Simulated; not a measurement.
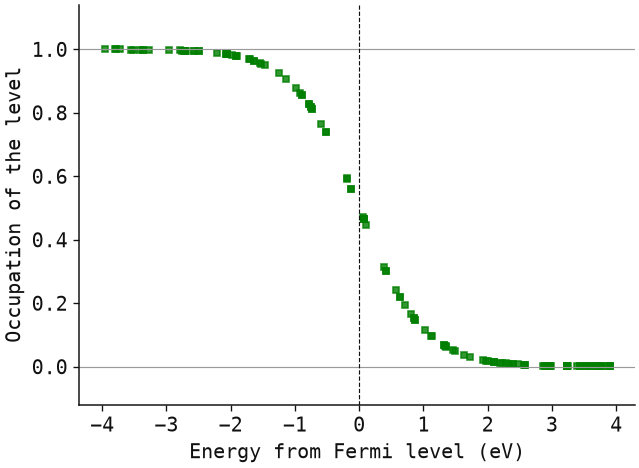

Occupations of the one-electron levels of the k mesh against their energy, from a run on BAs, space group P6_3/mmc (No. 194), 4 atoms in the cell, NiAs type, with the program.

### Name the smearing function and its width.

Fermi-Dirac smearing with a width of 0.5 eV. The occupations stay between 0 and 1 and have long exponential tails; the slope at the Fermi level is 1/(4 × width).

### Is that width safe?

It is wide: energies, forces and moments pick up smearing errors, and small gaps get partly filled, so it should be reduced or extrapolated to zero width.

Time and hardware: the run behind this (4 atoms in its input) took 1.2 s of wall time on 4 threads of Arm Neoverse V1, with a peak memory of 0.33 GiB. The host was shared with other jobs. The program was a development build.
